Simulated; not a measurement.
## Molecular dynamics of C₂H₄O₂S (part 1 of 3)

The run: molecular dynamics of C₂H₄O₂S. Method and program: RKS PBE/def2-SVP.

It belongs to a series of runs on one base structure; here: dynamics from the highest image of the converged band. Figures and captions count atoms from 1; the log counts them from 0 in places.

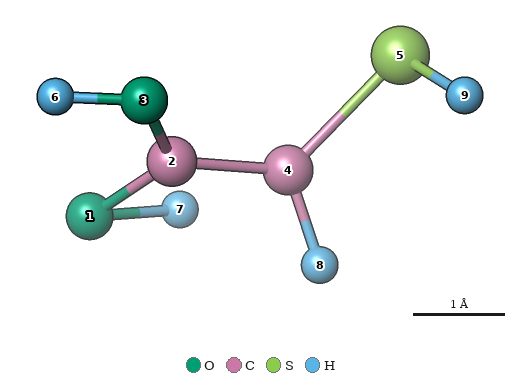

**Figure 1.** The structure as given in the input (ball-and-stick view, seen at a tilt; atoms are numbered from 1 in the order of the input). Bond lengths as drawn: C–C 1.43 Å, C–H 1.11 Å, C–O 1.30 to 1.32 Å, C–S 1.77 Å, H–O 0.98 to 1.27 Å and H–S 1.37 Å.

**Input**
```yaml
crystal:
  periodic: [false, false, false]
  atoms:
    - { symbol: O, position_ang: [1.134449, -1.456802, 0.03294] }
    - { symbol: C, position_ang: [0.662795, -0.256129, 0.150316] }
    - { symbol: O, position_ang: [1.351186, 0.70226, 0.74085] }
    - { symbol: C, position_ang: [-0.683205, -0.189527, -0.340935] }
    - { symbol: S, position_ang: [-1.914105, 0.894795, 0.333974] }
    - { symbol: H, position_ang: [2.151489, 0.300068, 1.14234] }
    - { symbol: H, position_ang: [-0.110458, -1.596445, -0.175067] }
    - { symbol: H, position_ang: [-0.752047, -0.430614, -1.419768] }
    - { symbol: H, position_ang: [-1.751506, 1.986194, -0.481753] }
basis:
  gaussian: { orbitals: def2-SVP }
hamiltonian:
  xc: pbe
md:
  timestep: 0.5
  n_steps: 200
  ensemble: nve
  temperature: 100.0
  initial_velocities: maxwell_boltzmann
  seed: 5989
```

Command:
```bash
dft run input.yaml --threads 2 --pin off --max-ram 3072MiB --backend cpu --events-out ev --progress --plain --runs-dir out
```

**The program's output**
```
Engine: dft, x86_64-unknown-linux-gnu
Functional definition: PBE
  parameter kappa = 0.804
  parameter beta = 0.06672455060314922
  exchange = pbe_x(kappa = kappa, mu = beta*pi^2/3)
  correlation = pbe_c(beta = beta)
1039 factors; their error is unknown
mean field evaluation 1: about -17039.3370 eV, gradient 6.0e1 eV
mean field evaluation 2: about -17026.7656 eV, gradient 9.5e1 eV
mean field evaluation 4: about -17046.4880 eV, gradient 1.2e1 eV
mean field evaluation 8: about -17046.7596 eV, gradient 2.6e-1 eV
mean field evaluation 16: about -17046.7050 eV, gradient 3.1e-4 eV
mean field -17046.70501869 eV, -626.4548547652 hartree, gradient 3.0e-5 eV, S^2 0.000000; 0 other end points of the search recorded, 0 dependent functions left out
the calculation of the forces begins
reference -17046.70504538 eV, -626.4548557460 hartree; 24, 24 occupied and 70, 70 virtual orbitals, 1039 factors
md step     0: t =     0.00 fs  T =   100.0 K  F+E_penalty+E_count = -17046.70501869 eV  E_kin = 0.090482 eV  conserved = -17046.61453669 eV  (30 SCF iters)
these checks for a lower state are left out or cut short: starts, cluster_reference, orbital_swaps, neighbouring_geometries, increment
1039 factors; their error is unknown
mean field -17046.70332097 eV, -626.4547923750 hartree, gradient 2.1e-5 eV, S^2 0.000000; 0 other end points of the search recorded, 0 dependent functions left out
the calculation of the forces begins
reference -17046.70334765 eV, -626.4547933557 hartree; 24, 24 occupied and 70, 70 virtual orbitals, 1039 factors
md step     1: t =     0.50 fs  T =    98.2 K  F+E_penalty+E_count = -17046.70332097 eV  E_kin = 0.088809 eV  conserved = -17046.61451192 eV  (34 SCF iters)
[... from here on the SCF iterations and repeated set-up lines of each step are left out, up to the last step ...]
md step     2: t =     1.00 fs  T =    93.0 K  F+E_penalty+E_count = -17046.69862884 eV  E_kin = 0.084189 eV  conserved = -17046.61443957 eV  (34 SCF iters)
md step     3: t =     1.50 fs  T =    85.9 K  F+E_penalty+E_count = -17046.69208190 eV  E_kin = 0.077738 eV  conserved = -17046.61434376 eV  (34 SCF iters)
md step     4: t =     2.00 fs  T =    78.4 K  F+E_penalty+E_count = -17046.68517940 eV  E_kin = 0.070921 eV  conserved = -17046.61425806 eV  (34 SCF iters)
md step     5: t =     2.50 fs  T =    71.9 K  F+E_penalty+E_count = -17046.67926474 eV  E_kin = 0.065056 eV  conserved = -17046.61420888 eV  (33 SCF iters)
md step     6: t =     3.00 fs  T =    67.3 K  F+E_penalty+E_count = -17046.67512050 eV  E_kin = 0.060918 eV  conserved = -17046.61420220 eV  (33 SCF iters)
md step     7: t =     3.50 fs  T =    64.8 K  F+E_penalty+E_count = -17046.67287523 eV  E_kin = 0.058653 eV  conserved = -17046.61422191 eV  (33 SCF iters)
md step     8: t =     4.00 fs  T =    64.1 K  F+E_penalty+E_count = -17046.67224704 eV  E_kin = 0.058007 eV  conserved = -17046.61424049 eV  (33 SCF iters)
md step     9: t =     4.50 fs  T =    64.9 K  F+E_penalty+E_count = -17046.67296593 eV  E_kin = 0.058732 eV  conserved = -17046.61423356 eV  (33 SCF iters)
md step    10: t =     5.00 fs  T =    67.4 K  F+E_penalty+E_count = -17046.67515469 eV  E_kin = 0.060965 eV  conserved = -17046.61418938 eV  (33 SCF iters)
md step    11: t =     5.50 fs  T =    72.3 K  F+E_penalty+E_count = -17046.67951955 eV  E_kin = 0.065409 eV  conserved = -17046.61411057 eV  (33 SCF iters)
md step    12: t =     6.00 fs  T =    81.0 K  F+E_penalty+E_count = -17046.68732251 eV  E_kin = 0.073313 eV  conserved = -17046.61400929 eV  (33 SCF iters)
md step    13: t =     6.50 fs  T =    95.4 K  F+E_penalty+E_count = -17046.70019959 eV  E_kin = 0.086297 eV  conserved = -17046.61390237 eV  (34 SCF iters)
md step    14: t =     7.00 fs  T =   117.3 K  F+E_penalty+E_count = -17046.71990869 eV  E_kin = 0.106101 eV  conserved = -17046.61380774 eV  (34 SCF iters)
md step    15: t =     7.50 fs  T =   148.5 K  F+E_penalty+E_count = -17046.74806646 eV  E_kin = 0.134322 eV  conserved = -17046.61374427 eV  (32 SCF iters)
md step    16: t =     8.00 fs  T =   190.3 K  F+E_penalty+E_count = -17046.78588406 eV  E_kin = 0.172149 eV  conserved = -17046.61373491 eV  (31 SCF iters)
md step    17: t =     8.50 fs  T =   243.2 K  F+E_penalty+E_count = -17046.83386257 eV  E_kin = 0.220053 eV  conserved = -17046.61380969 eV  (31 SCF iters)
md step    18: t =     9.00 fs  T =   306.6 K  F+E_penalty+E_count = -17046.89139997 eV  E_kin = 0.277396 eV  conserved = -17046.61400441 eV  (31 SCF iters)
md step    19: t =     9.50 fs  T =   378.0 K  F+E_penalty+E_count = -17046.95634278 eV  E_kin = 0.342003 eV  conserved = -17046.61433982 eV  (32 SCF iters)
md step    20: t =    10.00 fs  T =   453.1 K  F+E_penalty+E_count = -17047.02477724 eV  E_kin = 0.410005 eV  conserved = -17046.61477253 eV  (32 SCF iters)
md step    21: t =    10.50 fs  T =   526.7 K  F+E_penalty+E_count = -17047.09172432 eV  E_kin = 0.476583 eV  conserved = -17046.61514150 eV  (32 SCF iters)
md step    22: t =    11.00 fs  T =   594.8 K  F+E_penalty+E_count = -17047.15340774 eV  E_kin = 0.538213 eV  conserved = -17046.61519460 eV  (32 SCF iters)
md step    23: t =    11.50 fs  T =   658.4 K  F+E_penalty+E_count = -17047.21053897 eV  E_kin = 0.595736 eV  conserved = -17046.61480343 eV  (32 SCF iters)
md step    24: t =    12.00 fs  T =   724.2 K  F+E_penalty+E_count = -17047.26955959 eV  E_kin = 0.655294 eV  conserved = -17046.61426578 eV  (32 SCF iters)
md step    25: t =    12.50 fs  T =   800.0 K  F+E_penalty+E_count = -17047.33805976 eV  E_kin = 0.723828 eV  conserved = -17046.61423147 eV  (32 SCF iters)
md step    26: t =    13.00 fs  T =   885.2 K  F+E_penalty+E_count = -17047.41596199 eV  E_kin = 0.800925 eV  conserved = -17046.61503683 eV  (32 SCF iters)
md step    27: t =    13.50 fs  T =   967.2 K  F+E_penalty+E_count = -17047.49141248 eV  E_kin = 0.875181 eV  conserved = -17046.61623185 eV  (32 SCF iters)
md step    28: t =    14.00 fs  T =  1028.2 K  F+E_penalty+E_count = -17047.54732820 eV  E_kin = 0.930303 eV  conserved = -17046.61702506 eV  (32 SCF iters)
md step    29: t =    14.50 fs  T =  1056.0 K  F+E_penalty+E_count = -17047.57255699 eV  E_kin = 0.955524 eV  conserved = -17046.61703256 eV  (30 SCF iters)
md step    30: t =    15.00 fs  T =  1051.2 K  F+E_penalty+E_count = -17047.56755997 eV  E_kin = 0.951139 eV  conserved = -17046.61642086 eV  (31 SCF iters)
md step    31: t =    15.50 fs  T =  1024.2 K  F+E_penalty+E_count = -17047.54225100 eV  E_kin = 0.926678 eV  conserved = -17046.61557335 eV  (30 SCF iters)
md step    32: t =    16.00 fs  T =   989.8 K  F+E_penalty+E_count = -17047.51035744 eV  E_kin = 0.895551 eV  conserved = -17046.61480600 eV  (31 SCF iters)
md step    33: t =    16.50 fs  T =   961.7 K  F+E_penalty+E_count = -17047.48449381 eV  E_kin = 0.870204 eV  conserved = -17046.61428938 eV  (32 SCF iters)
md step    34: t =    17.00 fs  T =   949.6 K  F+E_penalty+E_count = -17047.47333374 eV  E_kin = 0.859250 eV  conserved = -17046.61408397 eV  (31 SCF iters)
md step    35: t =    17.50 fs  T =   957.4 K  F+E_penalty+E_count = -17047.48048431 eV  E_kin = 0.866284 eV  conserved = -17046.61420001 eV  (32 SCF iters)
md step    36: t =    18.00 fs  T =   983.2 K  F+E_penalty+E_count = -17047.50424595 eV  E_kin = 0.889615 eV  conserved = -17046.61463074 eV  (32 SCF iters)
md step    37: t =    18.50 fs  T =  1019.5 K  F+E_penalty+E_count = -17047.53778154 eV  E_kin = 0.922436 eV  conserved = -17046.61534602 eV  (33 SCF iters)
md step    38: t =    19.00 fs  T =  1053.9 K  F+E_penalty+E_count = -17047.56983120 eV  E_kin = 0.953598 eV  conserved = -17046.61623316 eV  (30 SCF iters)
md step    39: t =    19.50 fs  T =  1071.9 K  F+E_penalty+E_count = -17047.58685507 eV  E_kin = 0.969854 eV  conserved = -17046.61700073 eV  (31 SCF iters)
md step    40: t =    20.00 fs  T =  1061.8 K  F+E_penalty+E_count = -17047.57791088 eV  E_kin = 0.960769 eV  conserved = -17046.61714231 eV  (31 SCF iters)
md step    41: t =    20.50 fs  T =  1023.6 K  F+E_penalty+E_count = -17047.54235298 eV  E_kin = 0.926154 eV  conserved = -17046.61619852 eV  (31 SCF iters)
md step    42: t =    21.00 fs  T =   974.3 K  F+E_penalty+E_count = -17047.49595722 eV  E_kin = 0.881551 eV  conserved = -17046.61440600 eV  (31 SCF iters)
md step    43: t =    21.50 fs  T =   943.0 K  F+E_penalty+E_count = -17047.46625708 eV  E_kin = 0.853227 eV  conserved = -17046.61303012 eV  (30 SCF iters)
md step    44: t =    22.00 fs  T =   950.9 K  F+E_penalty+E_count = -17047.47368562 eV  E_kin = 0.860372 eV  conserved = -17046.61331367 eV  (30 SCF iters)
md step    45: t =    22.50 fs  T =   993.6 K  F+E_penalty+E_count = -17047.51395664 eV  E_kin = 0.898984 eV  conserved = -17046.61497226 eV  (31 SCF iters)
md step    46: t =    23.00 fs  T =  1044.8 K  F+E_penalty+E_count = -17047.56195015 eV  E_kin = 0.945399 eV  conserved = -17046.61655070 eV  (31 SCF iters)
md step    47: t =    23.50 fs  T =  1078.0 K  F+E_penalty+E_count = -17047.59247364 eV  E_kin = 0.975409 eV  conserved = -17046.61706444 eV  (31 SCF iters)
md step    48: t =    24.00 fs  T =  1081.9 K  F+E_penalty+E_count = -17047.59550622 eV  E_kin = 0.978918 eV  conserved = -17046.61658872 eV  (31 SCF iters)
md step    49: t =    24.50 fs  T =  1061.7 K  F+E_penalty+E_count = -17047.57636804 eV  E_kin = 0.960681 eV  conserved = -17046.61568666 eV  (33 SCF iters)
md step    50: t =    25.00 fs  T =  1031.2 K  F+E_penalty+E_count = -17047.54784558 eV  E_kin = 0.933011 eV  conserved = -17046.61483496 eV  (33 SCF iters)
md step    51: t =    25.50 fs  T =  1004.1 K  F+E_penalty+E_count = -17047.52277891 eV  E_kin = 0.908512 eV  conserved = -17046.61426700 eV  (32 SCF iters)
md step    52: t =    26.00 fs  T =   990.2 K  F+E_penalty+E_count = -17047.51003500 eV  E_kin = 0.895990 eV  conserved = -17046.61404476 eV  (33 SCF iters)
md step    53: t =    26.50 fs  T =   993.6 K  F+E_penalty+E_count = -17047.51317573 eV  E_kin = 0.899020 eV  conserved = -17046.61415540 eV  (33 SCF iters)
md step    54: t =    27.00 fs  T =  1012.2 K  F+E_penalty+E_count = -17047.53046428 eV  E_kin = 0.915900 eV  conserved = -17046.61456401 eV  (33 SCF iters)
md step    55: t =    27.50 fs  T =  1039.1 K  F+E_penalty+E_count = -17047.55542007 eV  E_kin = 0.940209 eV  conserved = -17046.61521104 eV  (34 SCF iters)
md step    56: t =    28.00 fs  T =  1063.2 K  F+E_penalty+E_count = -17047.57792342 eV  E_kin = 0.961959 eV  conserved = -17046.61596400 eV  (33 SCF iters)
md step    57: t =    28.50 fs  T =  1072.0 K  F+E_penalty+E_count = -17047.58653307 eV  E_kin = 0.969978 eV  conserved = -17046.61655485 eV  (31 SCF iters)
md step    58: t =    29.00 fs  T =  1056.8 K  F+E_penalty+E_count = -17047.57279965 eV  E_kin = 0.956206 eV  conserved = -17046.61659348 eV  (33 SCF iters)
md step    59: t =    29.50 fs  T =  1018.1 K  F+E_penalty+E_count = -17047.53702696 eV  E_kin = 0.921211 eV  conserved = -17046.61581576 eV  (34 SCF iters)
md step    60: t =    30.00 fs  T =   969.3 K  F+E_penalty+E_count = -17047.49161115 eV  E_kin = 0.877086 eV  conserved = -17046.61452541 eV  (33 SCF iters)
md step    61: t =    30.50 fs  T =   930.9 K  F+E_penalty+E_count = -17047.45592708 eV  E_kin = 0.842258 eV  conserved = -17046.61366942 eV  (33 SCF iters)
md step    62: t =    31.00 fs  T =   915.7 K  F+E_penalty+E_count = -17047.44254329 eV  E_kin = 0.828530 eV  conserved = -17046.61401290 eV  (34 SCF iters)
md step    63: t =    31.50 fs  T =   918.7 K  F+E_penalty+E_count = -17047.44651479 eV  E_kin = 0.831272 eV  conserved = -17046.61524256 eV  (33 SCF iters)
md step    64: t =    32.00 fs  T =   921.0 K  F+E_penalty+E_count = -17047.44971294 eV  E_kin = 0.833382 eV  conserved = -17046.61633130 eV  (33 SCF iters)
md step    65: t =    32.50 fs  T =   904.9 K  F+E_penalty+E_count = -17047.43539067 eV  E_kin = 0.818782 eV  conserved = -17046.61660841 eV  (32 SCF iters)
md step    66: t =    33.00 fs  T =   864.6 K  F+E_penalty+E_count = -17047.39839831 eV  E_kin = 0.782273 eV  conserved = -17046.61612569 eV  (32 SCF iters)
md step    67: t =    33.50 fs  T =   806.7 K  F+E_penalty+E_count = -17047.34516938 eV  E_kin = 0.729879 eV  conserved = -17046.61529020 eV  (32 SCF iters)
md step    68: t =    34.00 fs  T =   744.4 K  F+E_penalty+E_count = -17047.28802776 eV  E_kin = 0.673557 eV  conserved = -17046.61447047 eV  (33 SCF iters)
md step    69: t =    34.50 fs  T =   691.5 K  F+E_penalty+E_count = -17047.23953897 eV  E_kin = 0.625670 eV  conserved = -17046.61386872 eV  (32 SCF iters)
md step    70: t =    35.00 fs  T =   658.2 K  F+E_penalty+E_count = -17047.20914111 eV  E_kin = 0.595584 eV  conserved = -17046.61355671 eV  (32 SCF iters)
md step    71: t =    35.50 fs  T =   650.1 K  F+E_penalty+E_count = -17047.20178985 eV  E_kin = 0.588250 eV  conserved = -17046.61354022 eV  (32 SCF iters)
md step    72: t =    36.00 fs  T =   667.5 K  F+E_penalty+E_count = -17047.21773620 eV  E_kin = 0.603936 eV  conserved = -17046.61380040 eV  (33 SCF iters)
md step    73: t =    36.50 fs  T =   705.7 K  F+E_penalty+E_count = -17047.25282107 eV  E_kin = 0.638517 eV  conserved = -17046.61430381 eV  (33 SCF iters)
md step    74: t =    37.00 fs  T =   756.1 K  F+E_penalty+E_count = -17047.29913151 eV  E_kin = 0.684151 eV  conserved = -17046.61498067 eV  (32 SCF iters)
md step    75: t =    37.50 fs  T =   807.5 K  F+E_penalty+E_count = -17047.34633528 eV  E_kin = 0.730662 eV  conserved = -17046.61567294 eV  (32 SCF iters)
md step    76: t =    38.00 fs  T =   849.1 K  F+E_penalty+E_count = -17047.38439682 eV  E_kin = 0.768309 eV  conserved = -17046.61608824 eV  (31 SCF iters)
md step    77: t =    38.50 fs  T =   875.6 K  F+E_penalty+E_count = -17047.40815732 eV  E_kin = 0.792292 eV  conserved = -17046.61586509 eV  (32 SCF iters)
md step    78: t =    39.00 fs  T =   892.5 K  F+E_penalty+E_count = -17047.42242489 eV  E_kin = 0.807533 eV  conserved = -17046.61489143 eV  (32 SCF iters)
md step    79: t =    39.50 fs  T =   916.3 K  F+E_penalty+E_count = -17047.44277416 eV  E_kin = 0.829053 eV  conserved = -17046.61372154 eV  (32 SCF iters)
md step    80: t =    40.00 fs  T =   965.2 K  F+E_penalty+E_count = -17047.48672496 eV  E_kin = 0.873323 eV  conserved = -17046.61340163 eV  (31 SCF iters)
md step    81: t =    40.50 fs  T =  1043.7 K  F+E_penalty+E_count = -17047.55874898 eV  E_kin = 0.944324 eV  conserved = -17046.61442506 eV  (31 SCF iters)
md step    82: t =    41.00 fs  T =  1135.7 K  F+E_penalty+E_count = -17047.64364223 eV  E_kin = 1.027564 eV  conserved = -17046.61607825 eV  (31 SCF iters)
md step    83: t =    41.50 fs  T =  1215.2 K  F+E_penalty+E_count = -17047.71673118 eV  E_kin = 1.099510 eV  conserved = -17046.61722160 eV  (31 SCF iters)
md step    84: t =    42.00 fs  T =  1263.2 K  F+E_penalty+E_count = -17047.76032273 eV  E_kin = 1.142961 eV  conserved = -17046.61736128 eV  (31 SCF iters)
md step    85: t =    42.50 fs  T =  1276.2 K  F+E_penalty+E_count = -17047.77149224 eV  E_kin = 1.154743 eV  conserved = -17046.61674879 eV  (31 SCF iters)
md step    86: t =    43.00 fs  T =  1263.4 K  F+E_penalty+E_count = -17047.75900191 eV  E_kin = 1.143128 eV  conserved = -17046.61587382 eV  (32 SCF iters)
md step    87: t =    43.50 fs  T =  1239.0 K  F+E_penalty+E_count = -17047.73613092 eV  E_kin = 1.121032 eV  conserved = -17046.61509913 eV  (32 SCF iters)
md step    88: t =    44.00 fs  T =  1216.1 K  F+E_penalty+E_count = -17047.71496061 eV  E_kin = 1.100369 eV  conserved = -17046.61459124 eV  (31 SCF iters)
md step    89: t =    44.50 fs  T =  1203.7 K  F+E_penalty+E_count = -17047.70351174 eV  E_kin = 1.089123 eV  conserved = -17046.61438862 eV  (31 SCF iters)
md step    90: t =    45.00 fs  T =  1205.1 K  F+E_penalty+E_count = -17047.70490782 eV  E_kin = 1.090426 eV  conserved = -17046.61448231 eV  (32 SCF iters)
md step    91: t =    45.50 fs  T =  1218.5 K  F+E_penalty+E_count = -17047.71740598 eV  E_kin = 1.102544 eV  conserved = -17046.61486232 eV  (32 SCF iters)
md step    92: t =    46.00 fs  T =  1236.8 K  F+E_penalty+E_count = -17047.73459736 eV  E_kin = 1.119079 eV  conserved = -17046.61551884 eV  (32 SCF iters)
md step    93: t =    46.50 fs  T =  1248.2 K  F+E_penalty+E_count = -17047.74578089 eV  E_kin = 1.129394 eV  conserved = -17046.61638678 eV  (32 SCF iters)
md step    94: t =    47.00 fs  T =  1238.0 K  F+E_penalty+E_count = -17047.73736441 eV  E_kin = 1.120129 eV  conserved = -17046.61723514 eV  (32 SCF iters)
md step    95: t =    47.50 fs  T =  1192.8 K  F+E_penalty+E_count = -17047.69685969 eV  E_kin = 1.079282 eV  conserved = -17046.61757753 eV  (32 SCF iters)
md step    96: t =    48.00 fs  T =  1109.2 K  F+E_penalty+E_count = -17047.62042549 eV  E_kin = 1.003590 eV  conserved = -17046.61683573 eV  (28 SCF iters)
md step    97: t =    48.50 fs  T =  1001.3 K  F+E_penalty+E_count = -17047.52093333 eV  E_kin = 0.905961 eV  conserved = -17046.61497257 eV  (32 SCF iters)
md step    98: t =    49.00 fs  T =   899.8 K  F+E_penalty+E_count = -17047.42726751 eV  E_kin = 0.814166 eV  conserved = -17046.61310180 eV  (32 SCF iters)
md step    99: t =    49.50 fs  T =   834.0 K  F+E_penalty+E_count = -17047.36739445 eV  E_kin = 0.754623 eV  conserved = -17046.61277133 eV  (30 SCF iters)
md step   100: t =    50.00 fs  T =   809.2 K  F+E_penalty+E_count = -17047.34638856 eV  E_kin = 0.732221 eV  conserved = -17046.61416759 eV  (32 SCF iters)
md step   101: t =    50.50 fs  T =   804.4 K  F+E_penalty+E_count = -17047.34371033 eV  E_kin = 0.727829 eV  conserved = -17046.61588110 eV  (32 SCF iters)
md step   102: t =    51.00 fs  T =   791.7 K  F+E_penalty+E_count = -17047.33293186 eV  E_kin = 0.716309 eV  conserved = -17046.61662288 eV  (31 SCF iters)
md step   103: t =    51.50 fs  T =   756.8 K  F+E_penalty+E_count = -17047.30099184 eV  E_kin = 0.684738 eV  conserved = -17046.61625353 eV  (31 SCF iters)
md step   104: t =    52.00 fs  T =   703.2 K  F+E_penalty+E_count = -17047.25162392 eV  E_kin = 0.636300 eV  conserved = -17046.61532438 eV  (32 SCF iters)
md step   105: t =    52.50 fs  T =   645.0 K  F+E_penalty+E_count = -17047.19794767 eV  E_kin = 0.583569 eV  conserved = -17046.61437865 eV  (32 SCF iters)
md step   106: t =    53.00 fs  T =   597.4 K  F+E_penalty+E_count = -17047.15420391 eV  E_kin = 0.540502 eV  conserved = -17046.61370186 eV  (32 SCF iters)
md step   107: t =    53.50 fs  T =   572.0 K  F+E_penalty+E_count = -17047.13094520 eV  E_kin = 0.517567 eV  conserved = -17046.61337847 eV  (32 SCF iters)
```

The PBE/def2-SVP dynamics run behind this (9 atoms in its input) took 3.2 min on 2 threads of Intel Xeon Platinum 8488C (Sapphire Rapids), with a peak memory of 0.14 GiB. The host was shared, so the time is rough. The program was a development build.
